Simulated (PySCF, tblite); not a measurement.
# C5H7FO: protonation

Aim: compute the protonation of C5H7FO (`C=CO/C=C/CF`).

Computed with tblite 0.8.0 and PySCF 2.14.0 and routines of our own; the level stands in each step. Atoms count from 0.

## 1. The starting structure

14 atoms, charge 0, multiplicity 1; geometry from: start built from the parent or by distance geometry.

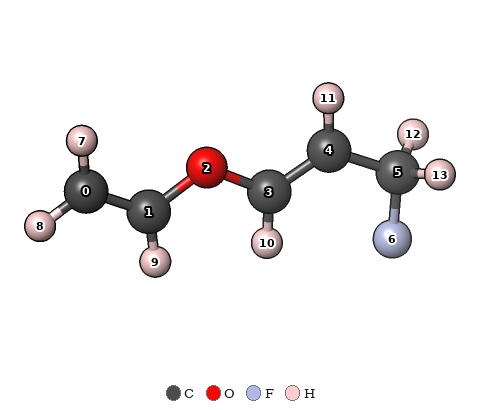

The starting geometry (carbon dark grey, oxygen red, fluorine light blue, hydrogen pink).

## 2. Relaxing the molecule with GFN2-xTB

The job: settings as JSON, then the geometry in Å.

```
{"job": {"kind": "relax", "xc": "GFN2-xTB", "basis": "xTB"}, "charge": 0, "multiplicity": 1}
C      3.283500    -0.316000     0.091000
C      2.049000     0.199700    -0.194500
O      0.928600    -0.443500     0.240000
C     -0.304900     0.140500    -0.087900
C     -1.457100    -0.446600     0.317400
C     -2.815400     0.113300    -0.000700
F     -2.724400     1.284600    -0.704400
H      3.386400    -1.227500     0.655100
H      4.175900     0.190500    -0.234500
H      1.913600     1.109200    -0.715800
H     -0.270300     1.048400    -0.632000
H     -1.432900    -1.380300     0.864500
H     -3.397000    -0.592300    -0.570500
H     -3.336500     0.319100     0.927900
```

Started as:

```bash
$ OMP_NUM_THREADS=1 python redox_run.py task.json out
```

One launch serves the whole session: the jobs run in the order shown.

The log of the run:

```text
step      E/eV     max force
  0    -626.03062    2.997
  1    -626.12181    2.514
  2    -626.17951    0.453
  3    -626.18620    0.229
  4    -626.19198    0.148
  5    -626.19377    0.116
  6    -626.19539    0.118
  7    -626.19654    0.102
  8    -626.19773    0.085
  9    -626.19849    0.076
 10    -626.19883    0.054
 11    -626.19903    0.045
 12    -626.19923    0.047
 13    -626.19944    0.049
 14    -626.19960    0.040
 15    -626.19970    0.020
 16    -626.19977    0.026
 17    -626.19983    0.026
 18    -626.19991    0.022
 19    -626.19997    0.020
 20    -626.20003    0.017
 21    -626.20008    0.027
 22    -626.20015    0.028
 23    -626.20021    0.024
 24    -626.20027    0.019
 25    -626.20032    0.016
 26    -626.20036    0.021
 27    -626.20041    0.021
 28    -626.20045    0.019
 29    -626.20047    0.016
 30    -626.20049    0.016
 31    -626.20051    0.020
 32    -626.20055    0.021
 33    -626.20058    0.019
 34    -626.20061    0.013
 35    -626.20063    0.014
 36    -626.20066    0.013
 37    -626.20069    0.012
 38    -626.20070    0.007
```

The steps of the relaxation: (not every step is listed)

| step | energy from step 0 (eV) | largest force (eV/Å) |
| --- | --- | --- |
| 0 | 0.0000 | 2.9965 |
| 1 | -0.0912 | 2.5144 |
| 2 | -0.1489 | 0.4528 |
| 3 | -0.1556 | 0.2286 |
| 4 | -0.1614 | 0.1476 |
| 5 | -0.1631 | 0.1160 |
| 6 | -0.1648 | 0.1180 |
| 7 | -0.1659 | 0.1018 |
| 8 | -0.1671 | 0.0850 |
| 10 | -0.1682 | 0.0536 |
| 12 | -0.1686 | 0.0466 |
| 14 | -0.1690 | 0.0398 |
| 16 | -0.1691 | 0.0260 |
| 18 | -0.1693 | 0.0215 |
| 20 | -0.1694 | 0.0168 |
| 22 | -0.1695 | 0.0277 |
| 24 | -0.1697 | 0.0190 |
| 26 | -0.1697 | 0.0209 |
| 28 | -0.1698 | 0.0192 |
| 30 | -0.1699 | 0.0158 |
| 32 | -0.1699 | 0.0209 |
| 33 | -0.1700 | 0.0187 |
| 34 | -0.1700 | 0.0126 |
| 35 | -0.1700 | 0.0144 |
| 36 | -0.1700 | 0.0134 |
| 37 | -0.1701 | 0.0122 |
| 38 | -0.1701 | 0.0073 |

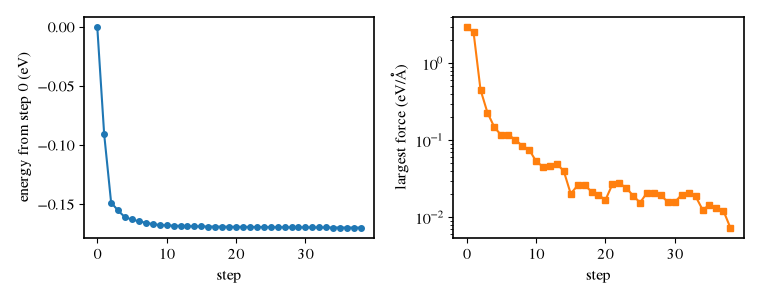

Energy and largest force along the relaxation.

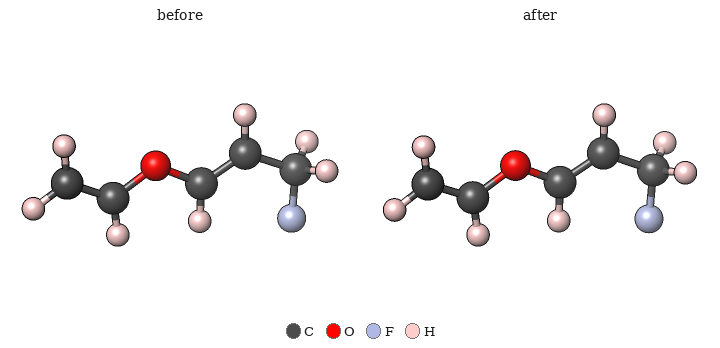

Before and after, at one scale.

Close pairs (by a distance rule), those that changed most:

| bond | before (Å) | after (Å) | change (Å) |
| --- | --- | --- | --- |
| O2–C3 | 1.404 | 1.353 | -0.051 |
| C0–C1 | 1.368 | 1.323 | -0.045 |
| C1–H9 | 1.057 | 1.086 | +0.029 |
| C3–C4 | 1.355 | 1.327 | -0.028 |
| C3–H10 | 1.059 | 1.085 | +0.026 |
| C5–H12 | 1.077 | 1.098 | +0.020 |
| C5–H13 | 1.085 | 1.098 | +0.013 |
| C4–C5 | 1.503 | 1.493 | -0.010 |

The end geometry stands in the next job.

## 3. Harmonic vibrations with GFN2-xTB

The job: settings as JSON, then the geometry in Å.

```
{"job": {"kind": "ir", "xc": "GFN2-xTB", "basis": "xTB"}, "charge": 0, "multiplicity": 1}
C      3.242401    -0.296753     0.086465
C      2.035619     0.181130    -0.170352
O      0.909933    -0.455076     0.244771
C     -0.287024     0.099480    -0.056043
C     -1.430825    -0.461933     0.315283
C     -2.772240     0.115713     0.005314
F     -2.676395     1.284754    -0.707842
H      3.373823    -1.211777     0.634565
H      4.120642     0.219511    -0.249613
H      1.881117     1.103116    -0.723447
H     -0.266972     1.027868    -0.617881
H     -1.439293    -1.384347     0.872903
H     -3.369279    -0.575679    -0.603276
H     -3.322864     0.353050     0.924822
```

The log of the run:

```text
mode    cm-1     km/mol
  1      76.4      4.79
  2      85.1     10.91
  3     114.4      2.20
  4     151.5      0.57
  5     236.8      0.68
  6     264.5      0.03
  7     421.2      3.30
  8     477.4      3.27
  9     638.2      8.30
 10     665.4      1.90
 11     713.9      7.83
 12     829.5     21.12
 13     929.2      7.49
 14     950.7     20.16
 15     960.2      2.62
 16     989.6     40.18
 17     996.0      7.41
 18    1095.4     57.34
 19    1144.6     34.21
 20    1199.3      4.66
 21    1202.9    265.50
 22    1241.1    204.59
 23    1288.6     14.96
 24    1314.3     24.53
 25    1330.5      8.87
 26    1375.3     31.92
 27    1433.8      0.17
 28    1694.9    226.89
 29    1722.2     97.37
 30    2896.9     27.78
 31    2917.5     42.11
 32    3009.1     43.78
 33    3026.7     22.54
 34    3113.4     19.69
 35    3134.9      4.49
 36    3174.6     22.81
ZPE 280.023  H(298)-E 303.581  G(298)-E 194.926 kJ/mol  S 364.43 J/(mol K)
```

Which atoms move in the most intense modes:

| cm⁻¹ | km/mol | atoms |
| --- | --- | --- |
| 990 | 40.2 | H10 30 %, H11 29 % |
| 1095 | 57.3 | C5 39 %, F6 19 %, C4 13 % |
| 1203 | 265.5 | O2 33 %, C3 27 %, H11 20 %, H10 11 % |
| 1241 | 204.6 | H11 34 %, O2 20 %, C4 17 %, C3 11 % |
| 1695 | 226.9 | C1 50 %, C0 40 % |
| 1722 | 97.4 | C3 47 %, C4 46 % |
| 2918 | 42.1 | H12 50 %, H13 46 % |
| 3009 | 43.8 | H9 92 % |

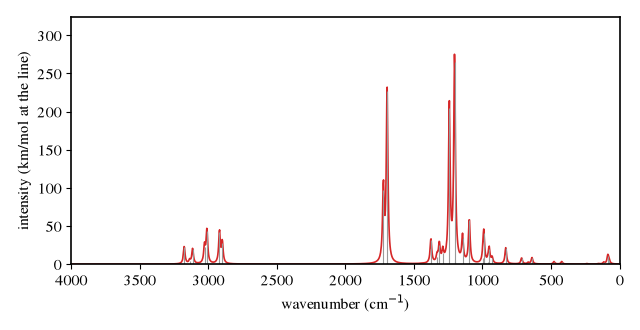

The infrared spectrum from these modes, unscaled. Lines are broadened to a width of 14 cm⁻¹ (Lorentzian).

## 4. Optimising the geometry at BP86-D3(BJ)/def2-SVP

Settings changed since step 3:

```diff
@@ -1,2 +1,2 @@
-{"job": {"kind": "ir", "xc": "GFN2-xTB", "basis": "xTB"}, "charge": 0, "multiplicity": 1}
+{"job": {"xc": "BP86", "basis": "def2-SVP", "d3": "d3bj", "grid": 1, "kind": "geom"}, "charge": 0, "multiplicity": 1}
 C      3.242401    -0.296753     0.086465
```

The log of the run:

```text
step   0  E = -369.47623253  max force = 0.017972
step   1  E = -369.48039562  max force = 0.002770
step   2  E = -369.48042114  max force = 0.000214
step   3  E = -369.48042082  max force = 0.000313
optimisation converged
```

It took 23 s on 1 thread of Intel Xeon 6975P-C, shared host.

Step by step:

| step | energy from step 0 (eV) | largest force component (eV/Å) |
| --- | --- | --- |
| 0 | 0.0000 | 0.9242 |
| 1 | -0.1133 | 0.1424 |
| 2 | -0.1140 | 0.0110 |
| 3 | -0.1140 | 0.0161 |

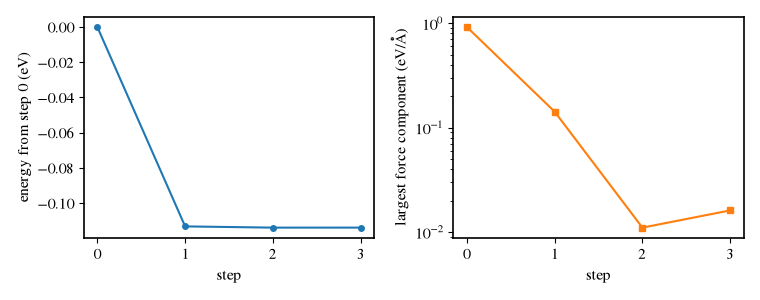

Energy and force, step by step.

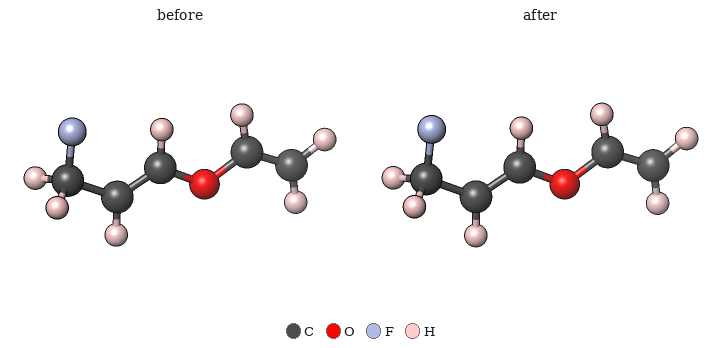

Before and after, at one scale.

Distances of close pairs at the start and the end, largest changes first:

| bond | before (Å) | after (Å) | change (Å) |
| --- | --- | --- | --- |
| C0–H7 | 1.075 | 1.100 | +0.025 |
| C0–H8 | 1.073 | 1.098 | +0.025 |
| C4–H11 | 1.078 | 1.103 | +0.025 |
| C0–C1 | 1.323 | 1.344 | +0.021 |
| C1–H9 | 1.086 | 1.107 | +0.020 |
| C5–H13 | 1.098 | 1.117 | +0.019 |
| C5–H12 | 1.098 | 1.117 | +0.019 |
| C3–H10 | 1.085 | 1.104 | +0.019 |

The next job starts from the end point, and lists it.

| at the end point | value |
| --- | --- |
| point group (found at 0.08 Å tolerance) | Cs |
| rotational constants (GHz, main isotopes) | 10.657, 0.983, 0.905 |
| dipole moment (D) | 0.46 |

## 5. Single point (C5H7FO): B3LYP-D3(BJ)/def2-TZVP

Geometry: BP86-D3(BJ)/def2-SVP.

The job: settings as JSON, then the geometry in Å.

```
{"job": {"kind": "sp", "xc": "B3LYP", "basis": "def2-TZVP", "d3": "d3bj", "grid": 2}, "charge": 0, "multiplicity": 1}
C      3.277690    -0.273984     0.126411
C      2.049882     0.201613    -0.143997
O      0.915122    -0.446960     0.263822
C     -0.296460     0.099108    -0.059639
C     -1.454273    -0.480280     0.308217
C     -2.792385     0.101174    -0.037908
F     -2.666798     1.272634    -0.775958
H      3.416373    -1.209390     0.688675
H      4.160921     0.278983    -0.220200
H      1.875350     1.138176    -0.706864
H     -0.268795     1.039129    -0.638762
H     -1.440493    -1.419525     0.885751
H     -3.398738    -0.623770    -0.633183
H     -3.376785     0.331270     0.885850
```

The log of the run:

```text
coarse grid: 11944 points
cycle   1  E = -369.8241522723  dE =  7.696e-01  |g| = 7.320e-01  |ddm| = 2.804e+00
cycle   2  E = -369.7096247940  dE =  1.145e-01  |g| = 1.110e+00  |ddm| = 1.538e+00
cycle   3  E = -369.9179549454  dE = -2.083e-01  |g| = 1.198e-01  |ddm| = 1.005e+00
cycle   4  E = -369.9200442170  dE = -2.089e-03  |g| = 6.094e-02  |ddm| = 9.985e-02
cycle   5  E = -369.9207420738  dE = -6.979e-04  |g| = 2.559e-02  |ddm| = 5.118e-02
cycle   6  E = -369.9209037113  dE = -1.616e-04  |g| = 4.603e-03  |ddm| = 2.118e-02
cycle   7  E = -369.9209083128  dE = -4.602e-06  |g| = 1.708e-03  |ddm| = 4.295e-03
final grid: 116456 points
cycle   8  E = -369.9173836488  dE = -5.712e-05  |g| = 6.136e-03  |ddm| = 5.917e-02
cycle   9  E = -369.9173733773  dE =  1.027e-05  |g| = 9.370e-03  |ddm| = 9.214e-03
cycle  10  E = -369.9173912541  dE = -1.788e-05  |g| = 1.335e-03  |ddm| = 5.938e-03
cycle  11  E = -369.9173916116  dE = -3.575e-07  |g| = 3.964e-04  |ddm| = 1.267e-03
cycle  12  E = -369.9173916393  dE = -2.775e-08  |g| = 2.281e-04  |ddm| = 4.295e-04
cycle  13  E = -369.9173916516  dE = -1.230e-08  |g| = 3.357e-05  |ddm| = 1.654e-04
cycle  14  E = -369.9173916518  dE = -1.905e-10  |g| = 1.664e-05  |ddm| = 3.045e-05
converged SCF energy = -369.9173916518
```

Wall time 13 s (1 thread of Intel Xeon 6975P-C, shared host); peak memory 0.75 GiB.

## 6. Optimising the geometry with GFN2-xTB

This step treats C₅H₈FO+, `C/C=[O+]/C=C/CF`.

The job: settings as JSON, then the geometry in Å.

```
{"job": {"kind": "relax", "xc": "GFN2-xTB", "basis": "xTB"}, "charge": 1, "multiplicity": 1}
C      3.293900    -0.280100     0.121100
C      2.039200     0.210300    -0.167000
O      0.932600    -0.454600     0.267000
C     -0.299000     0.113700    -0.080200
C     -1.457500    -0.484100     0.319600
C     -2.803400     0.099400    -0.046700
F     -2.666400     1.278500    -0.787000
H      3.427800    -1.200400     0.693700
H      4.169900     0.272100    -0.221400
H      1.866000     1.135500    -0.701600
H     -0.275700     1.035200    -0.645600
H     -1.448900    -1.426200     0.885600
H     -3.409900    -0.621400    -0.616600
H     -3.369400     0.329400     0.877000
H      3.357700     0.305100     1.021300
```

The log of the run:

```text
step      E/eV     max force
  0    -626.95986    4.971
  1    -627.44362    2.134
  2    -627.67672    1.530
  3    -627.95410    1.318
  4    -628.02072    0.876
  5    -628.06934    0.510
  6    -628.09719    0.360
  7    -628.10695    0.326
  8    -628.11739    0.288
  9    -628.12800    0.280
 10    -628.13700    0.215
 11    -628.14279    0.193
 12    -628.14748    0.172
 13    -628.15152    0.166
 14    -628.15445    0.146
 15    -628.15675    0.159
 16    -628.15900    0.147
 17    -628.16160    0.139
 18    -628.16443    0.169
 19    -628.16689    0.149
 20    -628.16872    0.107
 21    -628.17027    0.098
 22    -628.17171    0.123
 23    -628.17316    0.150
 24    -628.17490    0.158
 25    -628.17737    0.166
 26    -628.18115    0.182
 27    -628.18599    0.197
 28    -628.18982    0.139
 29    -628.19186    0.128
 30    -628.19339    0.112
 31    -628.19498    0.120
 32    -628.19637    0.098
 33    -628.19729    0.061
 34    -628.19788    0.057
 35    -628.19838    0.059
 36    -628.19890    0.058
 37    -628.19932    0.058
 38    -628.19960    0.040
 39    -628.19988    0.040
 40    -628.20019    0.047
 41    -628.20055    0.048
 42    -628.20097    0.057
 43    -628.20151    0.069
 44    -628.20218    0.073
 45    -628.20297    0.077
 46    -628.20374    0.068
 47    -628.20438    0.053
 48    -628.20490    0.055
 49    -628.20535    0.048
 50    -628.20568    0.062
 51    -628.20599    0.049
 52    -628.20630    0.043
 53    -628.20674    0.045
 54    -628.20703    0.048
 55    -628.20747    0.051
 56    -628.20786    0.049
 57    -628.20824    0.051
 58    -628.20851    0.035
 59    -628.20873    0.040
 60    -628.20893    0.042
 61    -628.20918    0.040
 62    -628.20942    0.037
 63    -628.20961    0.031
 64    -628.20976    0.026
 65    -628.20989    0.031
 66    -628.21004    0.050
 67    -628.21018    0.032
 68    -628.21031    0.027
 69    -628.21039    0.030
 70    -628.21050    0.038
 71    -628.21063    0.035
 72    -628.21077    0.027
 73    -628.21087    0.026
 74    -628.21098    0.026
 75    -628.21110    0.029
 76    -628.21124    0.028
 77    -628.21137    0.024
 78    -628.21147    0.022
 79    -628.21155    0.026
 80    -628.21163    0.025
 81    -628.21169    0.013
 82    -628.21172    0.008
```

The steps of the relaxation: (not every step is listed)

| step | energy from step 0 (eV) | largest force (eV/Å) |
| --- | --- | --- |
| 0 | 0.0000 | 4.9711 |
| 1 | -0.4838 | 2.1339 |
| 2 | -0.7169 | 1.5299 |
| 3 | -0.9942 | 1.3178 |
| 4 | -1.0609 | 0.8756 |
| 5 | -1.1095 | 0.5101 |
| 6 | -1.1373 | 0.3596 |
| 7 | -1.1471 | 0.3262 |
| 8 | -1.1575 | 0.2880 |
| 14 | -1.1946 | 0.1458 |
| 20 | -1.2089 | 0.1068 |
| 26 | -1.2213 | 0.1815 |
| 32 | -1.2365 | 0.0982 |
| 38 | -1.2397 | 0.0399 |
| 44 | -1.2423 | 0.0733 |
| 50 | -1.2458 | 0.0621 |
| 56 | -1.2480 | 0.0495 |
| 62 | -1.2496 | 0.0365 |
| 68 | -1.2505 | 0.0272 |
| 74 | -1.2511 | 0.0260 |
| 77 | -1.2515 | 0.0242 |
| 78 | -1.2516 | 0.0216 |
| 79 | -1.2517 | 0.0260 |
| 80 | -1.2518 | 0.0245 |
| 81 | -1.2518 | 0.0125 |
| 82 | -1.2519 | 0.0083 |

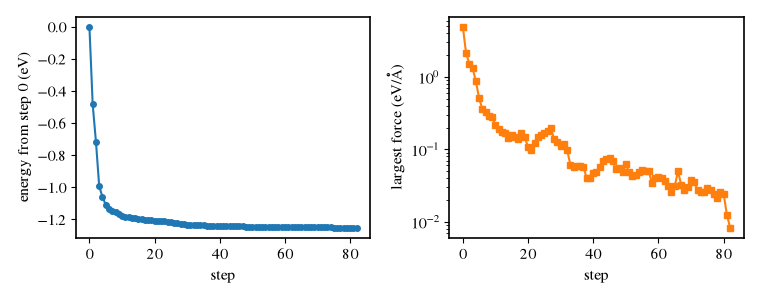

Energy and force, step by step.

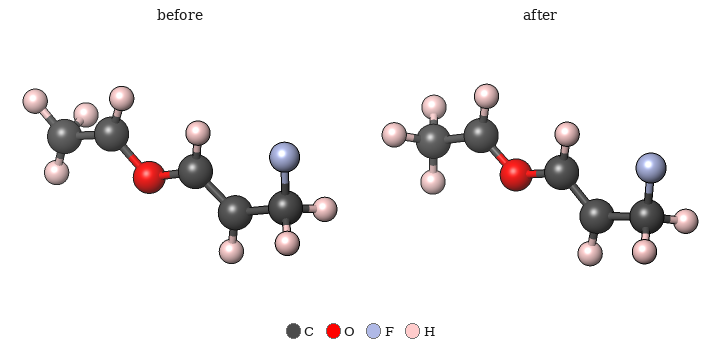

The geometry before (left) and after (right).

Close pairs (by a distance rule), those that changed most:

| bond | before (Å) | after (Å) | change (Å) |
| --- | --- | --- | --- |
| C1–O2 | 1.362 | 1.259 | -0.103 |
| C0–C1 | 1.378 | 1.452 | +0.074 |
| C5–F6 | 1.399 | 1.361 | -0.038 |
| O2–C3 | 1.400 | 1.367 | -0.033 |
| C4–C5 | 1.512 | 1.479 | -0.033 |
| C3–C4 | 1.364 | 1.338 | -0.026 |
| C0–H14 | 1.076 | 1.095 | +0.019 |
| C4–H11 | 1.099 | 1.081 | -0.018 |

The next job starts from the end point, and lists it.

## 7. Infrared spectrum with GFN2-xTB

The job: settings as JSON, then the geometry in Å.

```
{"job": {"kind": "ir", "xc": "GFN2-xTB", "basis": "xTB"}, "charge": 1, "multiplicity": 1}
C      3.270025    -0.235875     0.337709
C      1.992054     0.344969    -0.031889
O      0.912868    -0.244229     0.240481
C     -0.322652     0.240220    -0.086354
C     -1.417084    -0.449038     0.255107
C     -2.784657     0.010488    -0.069909
F     -2.765384     1.185684    -0.755755
H      3.154510    -1.188401     0.849454
H      3.891191    -0.359014    -0.555190
H      1.971212     1.306546    -0.554156
H     -0.359147     1.183249    -0.620510
H     -1.339437    -1.384778     0.790433
H     -3.306792    -0.731634    -0.690340
H     -3.370445     0.168323     0.846803
H      3.830715     0.465836     0.963292
```

The log of the run:

```text
mode    cm-1     km/mol
  1      98.2      0.77
  2     110.4      4.19
  3     114.2     27.86
  4     178.2      0.24
  5     221.2      8.93
  6     236.3      4.86
  7     332.0      0.24
  8     414.0      2.04
  9     476.9      1.55
 10     640.8      2.27
 11     745.9      7.24
 12     830.7     22.67
 13     903.3     11.10
 14     945.6      9.52
 15     957.1    106.84
 16     971.7      5.09
 17     983.2     37.19
 18    1093.7    135.66
 19    1110.4     38.38
 20    1153.8      1.52
 21    1168.7     32.54
 22    1205.6     12.10
 23    1257.3      8.14
 24    1284.8      2.41
 25    1292.8     59.93
 26    1325.9    314.75
 27    1363.2     38.15
 28    1365.0     94.96
 29    1393.8     54.06
 30    1515.7     37.99
 31    1625.3    297.26
 32    2885.9      2.20
 33    2907.4     34.49
 34    2943.0     28.74
 35    2947.5      8.75
 36    2979.5     89.69
 37    3049.5      0.60
 38    3062.8      5.68
 39    3089.4      4.45
ZPE 306.131  H(298)-E 330.280  G(298)-E 220.711 kJ/mol  S 367.50 J/(mol K)
```

The strongest bands and the atoms that carry them (share of the mass-weighted mode):

| cm⁻¹ | km/mol | atoms |
| --- | --- | --- |
| 957 | 106.8 | C5 21 %, H11 15 %, F6 12 %, C4 12 % |
| 1094 | 135.7 | C3 35 %, O2 30 %, C5 10 % |
| 1293 | 59.9 | H9 47 %, O2 13 % |
| 1326 | 314.8 | H14 37 %, H8 37 %, C0 12 % |
| 1365 | 95.0 | H13 45 %, H12 45 % |
| 1394 | 54.1 | H7 31 %, H14 20 %, H8 20 %, C0 13 % |
| 1625 | 297.3 | C4 48 %, C3 40 % |
| 2980 | 89.7 | H14 48 %, H8 46 % |

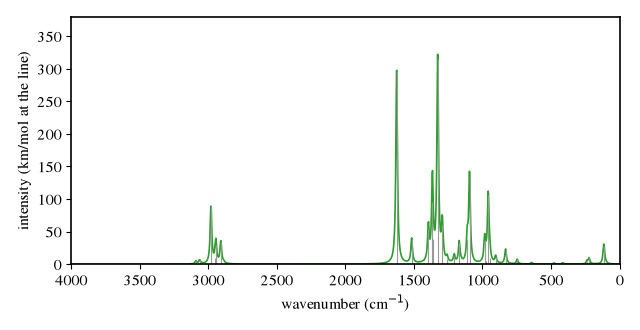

The infrared spectrum from these modes, unscaled. Lines are broadened to a width of 14 cm⁻¹ (Lorentzian).

(Continued in part 2 of 4.)
